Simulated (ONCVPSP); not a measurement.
## Pseudopotential generation for Tm

Thulium (Tm, Z = 69), core [Kr], reference valence 4d10 4f13 5s2 5p6 6s1 (an ion of charge +1), valence charge 33. Computed at this level: ONCV potential, PBE, scalar-relativistic, made with ONCVPSP 4.0.1.

## Input file
```
# ATOM AND REFERENCE CONFIGURATION
# atsym  z   nc   nv     iexc    psfile
  Tm 69.00    8    5        4      upf
#
#   n    l    f
    1    0    2.00
    2    0    2.00
    2    1    6.00
    3    0    2.00
    3    1    6.00
    3    2   10.00
    4    0    2.00
    4    1    6.00
    4    2   10.00
    4    3   13.00
    5    0    2.00
    5    1    6.00
    6    0    1.00
#
# PSEUDOPOTENTIAL AND OPTIMIZATION
# lmax
    3
#
#   l,   rc,      ep,       ncon, nbas, qcut
    0    2.40    0.00    5    9    3.80
    1    1.65    0.00    4    7    4.30
    2    0.60    0.00    4    9   14.40
    3    0.60    0.00    4    8   28.10
#
# LOCAL POTENTIAL
# lloc, lpopt,  rc(5),   dvloc0
    3    5    0.60    0.00
#
# VANDERBILT-KLEINMAN-BYLANDER PROJECTORs
# l, nproj, debl
    0    3    1.90
    1    1    2.60
    2    1    1.70
    3    0    2.10
#
# MODEL CORE CHARGE
# icmod, fcfact, rcfact
    0    0.00    0.00
#
# LOG DERIVATIVE ANALYSIS
# epsh1, epsh2, depsh
   -8.00    5.00    0.04
#
# OUTPUT GRID
# rlmax, drl
    6.00    0.01
#
# TEST CONFIGURATIONS
# ncnf
    4
# nvcnf
#   n    l    f
    5
    4    2   10.00
    4    3   13.00
    5    0    2.00
    5    1    6.00
    6    0    2.00
#
    5
    4    2   10.00
    4    3   13.00
    5    0    2.00
    5    1    6.00
    6    0    0.00
#
    5
    4    2   10.00
    4    3   12.00
    5    0    2.00
    5    1    6.00
    6    0    0.00
#
    5
    4    2   10.00
    4    3   13.00
    5    0    2.00
    5    1    5.00
    6    0    2.00
#
```

Run as:
```bash
oncvpsp.x < Tm.dat > Tm.out
```

## The program's output (extracts)
```
ONCVPSP  (Optimized Norm-Conservinng Vanderbilt PSeudopotential)
scalar-relativistic version 4.0.1

#   n    l    f        energy (Ha)
    1    0    2.00    -2.1791815E+03
    2    0    2.00    -3.6786067E+02
    2    1    6.00    -3.2479424E+02
    3    0    2.00    -8.2862825E+01
    3    1    6.00    -6.9824284E+01
    3    2   10.00    -5.3739599E+01
    4    0    2.00    -1.6518513E+01
    4    1    6.00    -1.2235381E+01
    4    2   10.00    -6.5505136E+00
    4    3   13.00    -3.5825179E-01
    5    0    2.00    -2.2089124E+00
    5    1    6.00    -1.2354923E+00
    6    0    1.00    -3.3684283E-01

Reference configufation results
  iterations    36
  all-electron total energy (Ha)   -1.35672322D+04

Begin loop to  construct optimized pseudo wave functions
and semi-local pseudopoentials for all angular momenta

   Wellstate for l =  0  n =  8
     eigenvalue =   1.5632
     asymptotic potential =   2.0632
     half-point radius =  4.7424

Calculating optimized projector #   1

 for l=   0

    Fraction of norm inside rc  0.987797
    Optimizing pswf for qcut=   3.80 a_B^-1,  ecut=   7.22 Ha
    Residual kinetic energy error=  1.37D-04 Ha

    Energy error per electron        Cutoff
         Ha          eV             Ha
         0.01000     0.27211        3.54
         0.00100     0.02721        4.85
         0.00010     0.00272       12.71
         0.00001     0.00027       37.82

Calculating optimized projector #   2

 for l=   0

    Fraction of norm inside rc  0.144094
    Optimizing pswf for qcut=   3.80 a_B^-1,  ecut=   7.22 Ha
    Residual kinetic energy error=  4.27D-04 Ha

    Energy error per electron        Cutoff
         Ha          eV             Ha
         0.01000     0.27211        2.84
         0.00100     0.02721        4.29
         0.00010     0.00272       19.94
         0.00001     0.00027       46.81

Calculating optimized projector #   3

 for l=   0

    Fraction of norm inside rc  0.131112
    Optimizing pswf for qcut=   3.80 a_B^-1,  ecut=   7.22 Ha
    Residual kinetic energy error=  2.88D-03 Ha

    Energy error per electron        Cutoff
         Ha          eV             Ha
         0.01000     0.27211        4.23
         0.00100     0.02721        9.43
         0.00010     0.00272       25.76
         0.00001     0.00027       48.39

Calculating optimized projector #   1

 for l=   1

    Fraction of norm inside rc  0.687407
    Optimizing pswf for qcut=   4.29 a_B^-1,  ecut=   9.22 Ha
    Residual kinetic energy error=  3.84D-03 Ha

    Energy error per electron        Cutoff
         Ha          eV             Ha
         0.01000     0.27211        6.20
         0.00100     0.02721       39.10
         0.00010     0.00272       52.91
         0.00001     0.00027       71.16

Calculating optimized projector #   1

 for l=   2

    Fraction of norm inside rc  0.599603
    Optimizing pswf for qcut=  14.37 a_B^-1,  ecut= 103.20 Ha
    Residual kinetic energy error=  1.69D-02 Ha

    Energy error per electron        Cutoff
         Ha          eV             Ha
         0.01000     0.27211      109.72
         0.00100     0.02721      476.58
         0.00010     0.00272      830.80
         0.00001     0.00027     1028.76

Calculating optimized projector #   1

 for l=   3

    Fraction of norm inside rc  0.416368
    Optimizing pswf for qcut=  28.11 a_B^-1,  ecut= 395.06 Ha
    Residual kinetic energy error=  4.08D-05 Ha

    Energy error per electron        Cutoff
         Ha          eV             Ha
         0.01000     0.27211      278.71
         0.00100     0.02721      326.04
         0.00010     0.00272      364.08

Construct Vanderbilt / Kleinmman-Bylander projectors

B matrix Hermiticity error, ll=   0
   1   2    1.8510E-04
   1   3    3.9261E-04
   2   3   -8.1660E-05

  Orthonormal projector coefficients  6.5074E+01  4.3603E+00  1.1198E+00

Pseudoatom total energy -599.779951

Diagnostic tests using Vanderbilt-Kleinman-Bylander pseudopotentials
  1 or more projectors used as specified by nproj input data

   l    rcore       rmatch      e in        delta e   norm test  slope test

   0   2.4034215   2.4763946  -2.2089124   0.0000022   1.0001358   1.0001211
   0   2.4034215   2.4763946  -0.3368428   0.0000007   1.0000228   1.0000173
   0   2.4034215   2.4763946   1.5631572   0.0000044   1.0002035   1.0002035

   1   1.6586515   1.7090117  -1.2354923  -0.0000079   0.9999968   1.0000125

   2   0.6035266   0.6218509  -6.5505136  -0.0001758   1.0000026   1.0001492

   3   0.6035266   0.6218509  -0.3582518   0.0008376   1.0001665   0.9995484

 Testing for bound ghosts
   n   l    E NL Schr. Eq   E Basis Diag.   E Cutoff

       0                      -57.121170     78.04  WARNING - GHOST(-)
       0                       -3.119349     78.04  WARNING - GHOST(-)
   1   0       -2.208910       -2.207729     78.04
   2   0       -0.336842       -0.328865     78.04

       1                      -46.692232     56.16  WARNING - GHOST(-)
   2   1       -1.235500       -1.234857     56.16

   3   2       -6.550689       -6.546274    945.18

 Testing for highly-localized positive-energy ghosts
       l    <radius>/rc     E Basis Diag.   E Cutoff

       1        0.757996        0.559475     56.16  WARNING - GHOST(+)

Test configuration 0

   n   l     f        eae           eps        diff
   1   0  2.0000-2179.18145025
   2   0  2.0000 -367.86067234
   2   1  6.0000 -324.79423569
   3   0  2.0000  -82.86282491
   3   1  6.0000  -69.82428369
   3   2 10.0000  -53.73959894
   4   0  2.0000  -16.51851293
   4   1  6.0000  -12.23538089
   4   2 10.0000   -6.55051365   -6.55068941   -1.76D-04
   4   3 13.0000   -0.35825179   -0.35741416    8.38D-04
   5   0  2.0000   -2.20891240   -2.20891023    2.17D-06
   5   1  6.0000   -1.23549232   -1.23550017   -7.85D-06
   6   0  1.0000   -0.33684283   -0.33684216    6.76D-07

    Total energies and differences
      AE_ref= -1.35672322D+04  AE_tst= -1.35672322D+04  dif=  0.00D+00
      PS_ref= -5.99779951D+02  PS_tst= -5.99779951D+02  dif=  7.96D-13
      PSP excitation error= -7.96D-13

Test configuration 1

psatom: WARNING lschvkbb convergence error n,l,iter=   4   3  31
ea(ii),et,emin,emax -2.280756E-01 -2.052680E-01 -2.052680E-01 -2.052680E-01
run_config: WARNING for fully non-local PS atom, stg. 1
 WARNING no output for configuration 2

Test configuration 2

   n   l     f        eae           eps        diff
   1   0  2.0000-2179.47041479
   2   0  2.0000 -368.14770883
   2   1  6.0000 -325.08147354
   3   0  2.0000  -83.14768073
   3   1  6.0000  -70.10917674
   3   2 10.0000  -54.02468626
   4   0  2.0000  -16.80419009
   4   1  6.0000  -12.52137679
   4   2 10.0000   -6.83692581   -6.83843468   -1.51D-03
   4   3 13.0000   -0.64510349   -0.64515341   -4.99D-05
   5   0  2.0000   -2.49923713   -2.49842403    8.13D-04
   5   1  6.0000   -1.52370586   -1.52335147    3.54D-04

    Total energies and differences
      AE_ref= -1.35672322D+04  AE_tst= -1.35667874D+04  dif=  4.45D-01
      PS_ref= -5.99779951D+02  PS_tst= -5.99335156D+02  dif=  4.45D-01
      PSP excitation error=  1.00D-04

Test configuration 3

   n   l     f        eae           eps        diff
   1   0  2.0000-2180.15291592
   2   0  2.0000 -368.84913064
   2   1  6.0000 -325.78042020
   3   0  2.0000  -83.87320986
   3   1  6.0000  -70.83426642
   3   2 10.0000  -54.74760226
   4   0  2.0000  -17.52022443
   4   1  6.0000  -13.23260815
   4   2 10.0000   -7.54062554   -7.52516170    1.55D-02
   4   3 12.0000   -1.31343857   -1.29867765    1.48D-02
   5   0  2.0000   -3.08202884   -3.09131239   -9.28D-03
   5   1  6.0000   -2.06677096   -2.06248370    4.29D-03

    Total energies and differences
      AE_ref= -1.35672322D+04  AE_tst= -1.35658164D+04  dif=  1.42D+00
      PS_ref= -5.99779951D+02  PS_tst= -5.98371559D+02  dif=  1.41D+00
      PSP excitation error=  7.50D-03

Test configuration 4

   n   l     f        eae           eps        diff
   1   0  2.0000-2179.39401212
   2   0  2.0000 -368.06044676
   2   1  6.0000 -324.99572098
   3   0  2.0000  -83.04894055
   3   1  6.0000  -70.01069222
   3   2 10.0000  -53.92698243
   4   0  2.0000  -16.70956389
   4   1  6.0000  -12.42832370
   4   2 10.0000   -6.74568821   -6.74060015    5.09D-03
   4   3 13.0000   -0.55044539   -0.54659622    3.85D-03
   5   0  2.0000   -2.39916269   -2.39913563    2.71D-05
   5   1  5.0000   -1.40669874   -1.40907528   -2.38D-03
   6   0  2.0000   -0.39608837   -0.39587739    2.11D-04

    Total energies and differences
      AE_ref= -1.35672322D+04  AE_tst= -1.35662786D+04  dif=  9.54D-01
      PS_ref= -5.99779951D+02  PS_tst= -5.98823997D+02  dif=  9.56D-01
      PSP excitation error= -2.31D-03
```

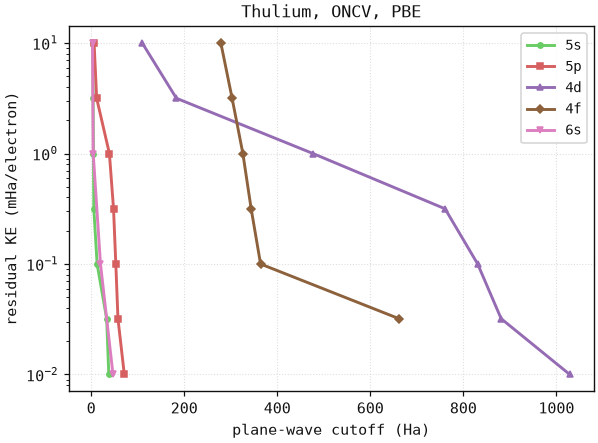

*Residual kinetic energy of the pseudo-waves (the first of each channel, and further valence shells) beyond the plane-wave cutoff, as the generator prints it.*

- Hardest wave at 1 mHa per electron: 4d, with rc = 0.60 bohr and qcut = 14.4 1/bohr. The optimisation minimises, but can't always remove, the kinetic energy above qcut²/2 = 103.7 Ha, and a larger rc would as a rule soften the wave at some cost in transferability.
- Cutoffs for the occupied states: 477 Ha for 1 mHa and 831 Ha for 0.1 mHa per electron. The first is set by 4d.
- Cutoffs for 1 mHa per electron: 4d: 477 Ha; 4f: 326 Ha; 5p: 39 Ha; 5s: 4.8 Ha; 6s: 4.3 Ha. The potential isn't sound: its ghost test gives GHOST(-) flagged for s at -1554.3 eV, s at -84.9 eV, p at -1270.6 eV; GHOST(+) flagged for p at 15.2 eV.

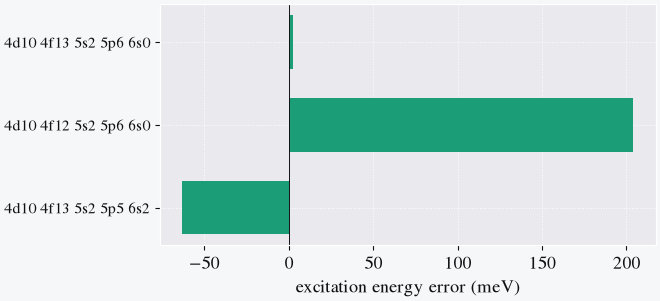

*Errors, all-electron minus pseudo, of the energies of valence configurations relative to the unpolarised reference 4d10 4f13 5s2 5p6 6s1. Not all tests gave a result: 1 of 4 tests not solved.*

- Worst configuration: 4d10 4f12 5s2 5p6 6s0 (charge +3): the error is +204 meV on an all-electron energy of +38.53 eV relative to the reference, or 0.53 %.
- Errors in meV: 4d10 4f13 5s2 5p6 6s0: +2.7; 4d10 4f12 5s2 5p6 6s0: +204; 4d10 4f13 5s2 5p5 6s2: -63.

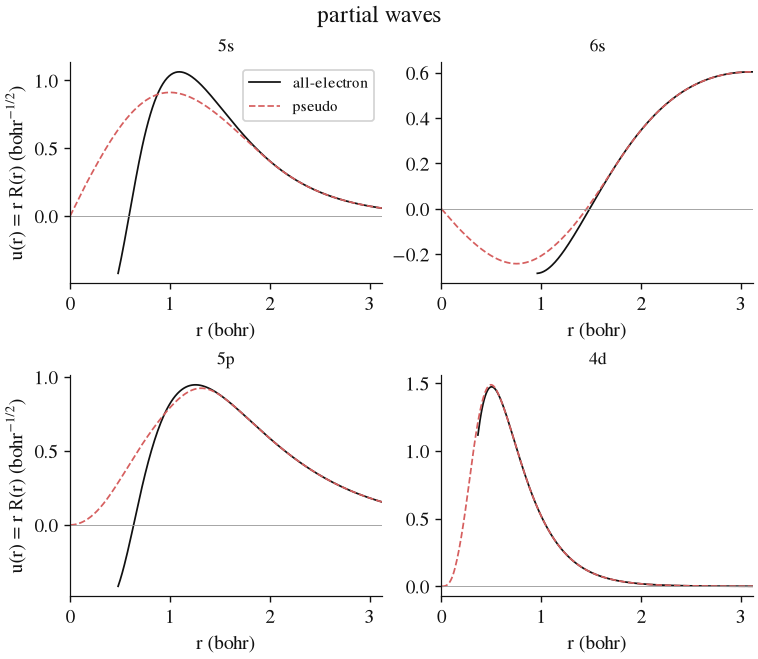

*Pseudo-waves (dashed) against the all-electron radial functions (solid). The innermost oscillations of some all-electron curves aren't drawn. Reference configuration 4d10 4f13 5s2 5p6 6s1.*

- Matching radii: 5s at 2.40 bohr; 6s at 2.40 bohr; 5p at 1.65 bohr; 4d at 0.60 bohr. The curves merge smoothly, so the plot gives these only roughly.
- Nodes of the pseudo-waves: 5s has no node; 6s has a node at about 1.5 bohr; 5p has no node; 4d has no node. A node in 6s is expected, since a lower shell of the same l is also in the valence and the two must stay orthogonal.
- Cutoffs needed: 477 Ha (loose) and 831 Ha (tight), as the cutoffs at which the residual kinetic energy of the hardest occupied pseudo-wave falls to 1 and 0.1 mHa per electron.

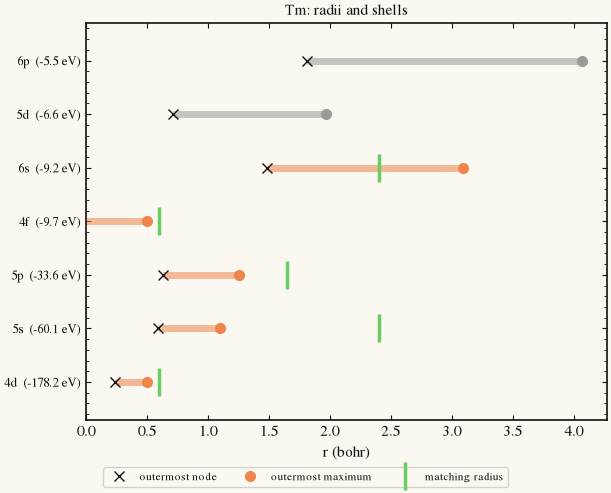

*Outer shells of the all-electron reference atom: each bar runs from the outermost node (or the nucleus) to the outermost maximum of u(r); the tick is the radius chosen for the pseudo-wave. Shells without a tick have no pseudo-wave of their own. Levels, nodes and maxima are from ld1.x, scalar-relativistic.*

- Radii against the shells: 4d: 0.60 bohr, outside the maximum; 5s: 2.40 bohr, outside the maximum; 5p: 1.65 bohr, outside the maximum; 4f: 0.60 bohr, outside the maximum; 6s: 2.40 bohr, between node and maximum.

## Results in brief

- outcome: generated, with a ghost state
- cutoffs needed: 477 Ha and 831 Ha (the cutoffs at which the residual kinetic energy of the hardest occupied pseudo-wave falls to 1 and 0.1 mHa per electron)
- ghost test: GHOST(-) flagged for s at -1554.3 eV, s at -84.9 eV, p at -1270.6 eV; GHOST(+) flagged for p at 15.2 eV
- configuration tests: 1 of 4 tests not solved
- largest excitation error among the tests solved: +204 meV (all-electron minus pseudo) for 4d10 4f12 5s2 5p6 6s0
- range over which the phases arctan(r R′/R) at the test radius agree within 0.05 rad (a looser test near the poles than one of phase shifts): p: up to about 0.0 Ha; d: over the whole range computed; f: over the whole range computed; s: not judged, the stored energies step over a narrow level
- hardware: 1 CPU thread, shared host
- wall time: 5.2 s

## Notes

The potential has a bound ghost state, so it can't be used as it stands. Warnings of the program, in the generation or the tests: psatom: WARNING lschvkbb convergence error n,l,iter= 4 3 31.
